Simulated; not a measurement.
System: CH₆GeOS.

Input file:

```
crystal:
  periodic: [false, false, false]
  atoms:
    - {symbol: Ge, position_ang: [-0.202255, 0.336558, 1.469444]}
    - {symbol: O, position_ang: [-0.449662, 0.383053, -0.437107]}
    - {symbol: C, position_ang: [0.034219, -0.666331, -1.267112]}
    - {symbol: S, position_ang: [1.051647, 2.025898, 1.120964]}
    - {symbol: H, position_ang: [0.330387, 1.315190, -0.233793]}
    - {symbol: H, position_ang: [-1.609503, 0.472191, 2.071859]}
    - {symbol: H, position_ang: [0.389083, -1.060653, 1.743087]}
    - {symbol: H, position_ang: [-0.573912, -1.560137, -1.118867]}
    - {symbol: H, position_ang: [1.080540, -0.897314, -1.041502]}
    - {symbol: H, position_ang: [-0.050443, -0.348355, -2.306873]}
basis:
  gaussian: {orbitals: def2-TZVPP}
hamiltonian: {xc: pbe0, dispersion: d4}
output: {orbitals: {seedname: orbitals}}
```

Launched as:

```sh
dft run in.yaml --threads 8 --pin off --events-out ev --progress --plain --max-ram 19148MiB
```

A transition-state structure; geometry: PBE0-D4/def2-TZVP.

Computed with RKS PBE0-D4/def2-TZVPP.

Question: Predict the electron density and electron localisation function between the atoms.

Answer: O2···H5 (1.23 Å): the density falls to about 1.1 e/Å³ on the way; the ELF climbs to about 0.95 towards the hydrogen, as it does in any bond to H.
Ge–O (1.92 Å): ρ at the midpoint is about 0.71 e/Å³; the ELF peaks at about 0.85 in the valence shell of O, 0.7 Å from its nucleus, and is about 0.30 at the midpoint.
Ge–S (2.13 Å): ρ is about 0.84 e/Å³ halfway; the ELF peaks at about 0.80 in the valence shell of S, 0.9 Å from its nucleus, and is about 0.75 at the midpoint.

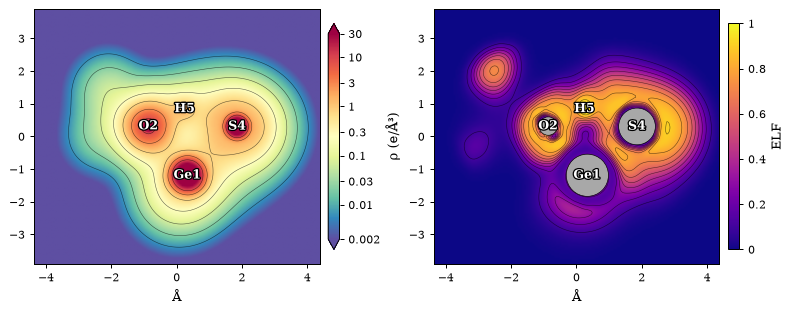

Computed electron density and electron localisation function on the plane of atoms Ge1, O2 and H5, in this order. Grey discs cover the atomic cores in the ELF map. 

Timing: the PBE0-D4/def2-TZVPP run behind this (10 atoms in its input) took 0.95 s of wall time on 8 threads of Intel Xeon 6975P-C. The host was shared with other jobs. The program was a development build.
